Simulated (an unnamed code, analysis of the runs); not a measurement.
# Scatterers in a linear C chain, part 5 of 5

Aim: how strongly do single defects scatter electrons in this chain?

unnamed code; DFT LDA, plane waves, PAW; relaxation of a chain's period (the session's first sound run).

So far, transmission at the energy nearest the Fermi level, one spin: step 5 (transmission between the leads, 18 atoms, defect HH set into the chain) 0.0329; step 8 (the open system, 17 atoms, defect H set into the chain) 0.168; step 11 (the open system, 16 atoms, defect one C replaced by N) 1.84.

**12. Conductance and thermopower from T(E), 16 atoms (continued)**

The two levels move by half the bias each and T(E) is held rigid. Current from the zero-bias T(E) against bias:

```
bias (V)  current from the zero-bias T(E) (μA)
   0.000                                     0
   0.100                                  14.3
   0.200                                  28.5
   0.300                                  42.8
   0.400                                  57.0
   0.500                                  71.3
   0.600                                  85.5
   0.700                                  99.8
   0.800                                   114
   0.900                                   128
   1.000                                   143
   1.100                                   157
   1.200                                   171
   1.300                                   185
   1.400                                   199
   1.500                                   214
   1.600                                   228
   1.700                                   242
   1.800                                   256
   1.900                                   270
   2.000                                   285
```

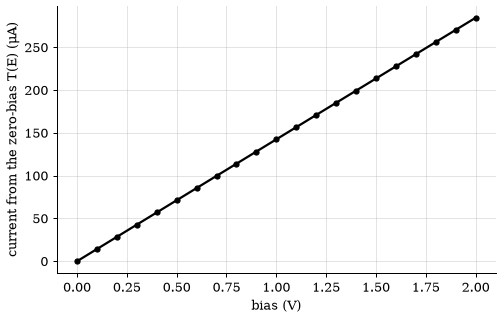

Current from the zero-bias T(E) against bias.

The thermopower is 0.330 μV/K. The Lorenz ratio is 1.00, where the Wiedemann-Franz law gives 1. Moving the level by up to 0.1 eV either way gives 0.31 to 0.34 μV/K.

**13. A varied input**

This step: DFT LDA, plane waves, PAW; transmission of a junction in a chain; changed: kpoints.mp_grid.grid = [1, 1, 2] (unnamed code).

System of this step: linear C chain, HH set into the chain. The cell holds 18 atoms: 16 C and 2 H. Its edges and angles: a = 7.500 Å, b = 7.500 Å, c = 21.876 Å, α = 90.0°, β = 90.0°, γ = 90.0°. Regions: held atoms, 7 atoms (7 C); free atoms, 11 atoms (9 C and 2 H). Vacuum lies along a and b. The structure's axis is c.

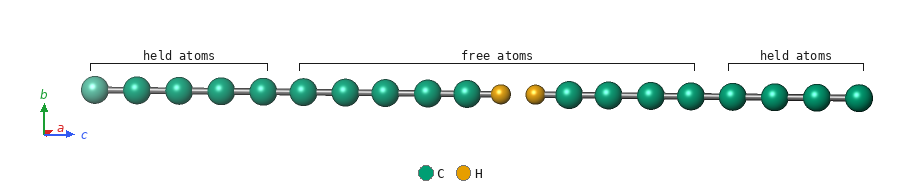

The cell of this step (carbon teal, hydrogen orange). Some periodic images of atoms are drawn too.

The atoms of the transmission run (HH set into the chain) are kept and the input is varied, to see whether the result depends on it. The ELF is not written this time.

Contents of input.yaml:

```yaml
crystal:
  lattice:
    - [7.5, 0.0, 0.0]
    - [0.0, 7.5, 0.0]
    - [0.0, 0.0, 21.8761574274]
  atoms:
    - { symbol: C, position: [0.5, 0.5, 0.0] }
    - { symbol: C, position: [0.5, 0.5, 0.058301936] }
    - { symbol: C, position: [0.5, 0.5, 0.116603873] }
    - { symbol: C, position: [0.5, 0.5, 0.174905809] }
    - { symbol: C, position: [0.5, 0.5, 0.2305612149] }
    - { symbol: C, position: [0.5, 0.5, 0.2886715556] }
    - { symbol: C, position: [0.5, 0.5, 0.3439693885] }
    - { symbol: C, position: [0.5, 0.5, 0.4027546633] }
    - { symbol: C, position: [0.5, 0.5, 0.4572880861] }
    - { symbol: C, position: [0.5, 0.5, 0.5985254076] }
    - { symbol: C, position: [0.5, 0.5, 0.6530980208] }
    - { symbol: C, position: [0.5, 0.5, 0.7118094011] }
    - { symbol: C, position: [0.5, 0.5, 0.7672288012] }
    - { symbol: C, position: [0.5, 0.5, 0.825094191] }
    - { symbol: C, position: [0.5, 0.5, 0.883396127] }
    - { symbol: C, position: [0.5, 0.5, 0.941698064] }
    - { symbol: H, position: [0.5, 0.5, 0.503865471] }
    - { symbol: H, position: [0.5, 0.5, 0.5519496981] }
kpoints:
  mp_grid: { grid: [1, 1, 2] }
scf:
  occupations: { method: fermi_dirac, width: 0.05 }
hamiltonian:
  xc: lda
output:
  transmission:
    e_range: [-2, 2]
    de: 0.035
    kmesh: [1, 1]
    reduced_basis: true
    leads: [[15, 0]]
  dos: { projected: true, e_range: [-4, 3] }
  write_potential: true
  write_density: true
  volumetric_format: npy
```

On the command line:

```sh
dft run input.yaml --threads 4 --pin off --max-ram 8192MiB --backend cpu --events-out ev --progress --plain --runs-dir out
```

Numbers of over 12 decimals in the logs are rounded to 6 here.

Output:

```text
[...]
Crystal: 18 atoms, lattice volume = 1230.534 Å³
Basis set: ecut = 420 eV, 24089 PW (Γ)
Bands: 51, of which v1, the nominal top of the filled ones, is band 33 counted from 1 (32 counted from 0)
Symmetry: 8 space group operations
[...]
k-points: 2
[...]
SCF iter   1: F=—  HF=-3897.024970 eV  |F-HF|=—  |Δ(HF+E_count)|=         —  Δρ=5.38e-3  dr2=3.07e-1  ethr=1.77e-3  ⟨swp⟩=12.5  Hψ=681  notcnv=0  defer=9
[...]
SCF iter  12: F=-3896.998254 eV  HF=-3896.998254 eV  |F-HF|=3.37e-9  |Δ(HF+E_count)|=   1.33e-7  Δρ=1.88e-6  dr2=6.04e-8  ethr=1.52e-10  ⟨swp⟩=33.5  Hψ=664  notcnv=0
SCF 1 converged in 12 iterations: F = -3896.998254 eV  dr2 = 6.04e-8
[...]
transmission: 28 of 168 steps passed
transmission: 56 of 168 steps passed
[...]
transmission: 168 of 168 steps passed
[...]
SCF converged after 12 iterations
Free energy (F): -3896.998254 eV
[...]
Internal energy: -3896.998245 eV  (E = F + TS)
E sigma→0 (E₀):  -3896.998249 eV
Entropy (-TS):   -0.000009 eV (-0.001 meV/atom)
Fermi energy:    -3.927385 eV
[...]
--- Band table (eV) ---
  k-point 0: bands = [... 29 lower, -5.8438, -5.8438, -4.5639, -4.5639, -3.2947, -3.2947, -1.6246, -1.6246, ... 14 higher]
  k-point 1: bands = [... 29 lower, -5.7645, -5.7645, -4.6606, -4.6606, -3.1540, -3.1540, -1.8652, -1.8652, ... 14 higher]
--- Transmission ---
  basis      : 497 plane waves across, 28 finite elements along
  points     : 1, standing for a mesh of 1 x 1
[...]
filled         : 50.2 meV under the level at which it is neutral
    channels       : 2.000000e0 a spin
[...]
junction   : crystal 0 to crystal 0, -0.11 to 20.49 Å
    transmission   : 3.289028e-2 a spin
[...]
conductance    : 4.5396e12 S/m² at 300 K (4.5407e12 on every other energy)
[...]
resistance     : 2.1665e-1 Ω µm² beyond half of each lead's own
```

Run time: 9 s. Hardware: 4 threads of AMD EPYC 9R14 (Zen 4), shared host; peak memory 1.1 GiB; 31 s of CPU time.

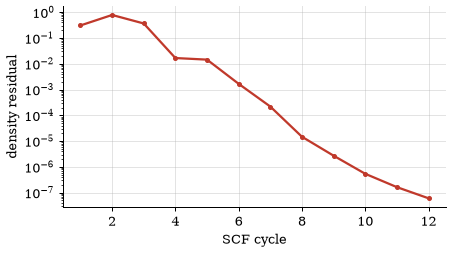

Residual by cycle in this run.

The run finished with changed settings (kpoints.mp_grid.grid = [1, 1, 2]); it serves as a test.

**14. Outcome**

```json
{
 "conductance of the perfect wire": "2.00 G₀",
 "conductance, HH set into the chain": "0.0329 G₀",
 "thermopower, HH set into the chain": "-2.47 μV/K",
 "conductance, H set into the chain": "0.168 G₀",
 "thermopower, H set into the chain": "0.455 μV/K",
 "conductance, one C replaced by N": "1.84 G₀",
 "thermopower, one C replaced by N": "0.330 μV/K"
}
```

What this shows: The lowest conductance comes with HH set into the chain (0.0329 G₀) and the highest with one C replaced by N (1.84 G₀). With HH set into the chain, 2 % of the conductance of that run's own lead (2.00 G₀) is left, so it blocks most of the current. With H set into the chain, 8 % of the conductance of that run's own lead (2.00 G₀) is left, so it blocks most of the current. With one C replaced by N, 92 % of the conductance of that run's own lead (2.00 G₀) is left, so it scatters little at the Fermi level. Transport is coherent and elastic here: the atoms are frozen, so scattering by vibrations plays no part. The free region is short: held atoms still bear up to 5.6 eV/Å after a relaxation, and in that cell it isn't centred on the defect. A cell with an odd number of electrons ran without spin; a level of the scatterer near the Fermi level could split if spin were allowed. The lead's cell of one atom keeps the chain straight and evenly spaced; a zigzag or dimerised form may lie lower.

[Logs are printed without paths, hosts, clocks, repeated set-up lines and the standing remarks that a program may print on its own settings, such as how far it seeks lower states.]

[Hosts, paths, dates, database ids (printed as entryN), source tags and the programs' standing remarks are cut or masked in the printed files.]
